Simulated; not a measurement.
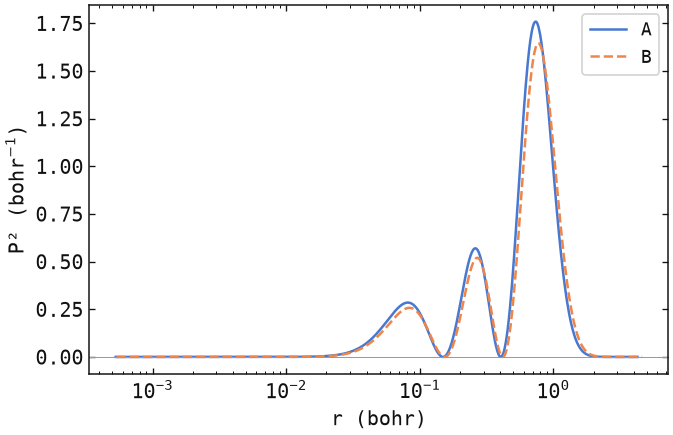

Two nuclei with the same 83 electrons, [Xe] 4f14 5d10 5f1 6s2 6p2 (high spin), were computed: Am¹²⁺; Np¹⁰⁺. Method: scalar-relativistic Kohn-Sham, PBE, spin-polarised, spherical densities, finite nucleus; computed with the in-house radial solver.

The plot shows P² of the 5d up orbital in both runs (large components where relativistic).

### Assign A and B.

A is Am¹²⁺ (⟨r⟩ = 0.794 bohr, eigenvalue −307.8 eV); B is Np¹⁰⁺ (⟨r⟩ = 0.841 bohr, eigenvalue −246.8 eV). The larger nuclear charge pulls the orbital in.

Run times: of two timed runs behind this, the shorter needed 0.32 s of wall time and the longer 0.37 s, on one thread (processor not recorded).
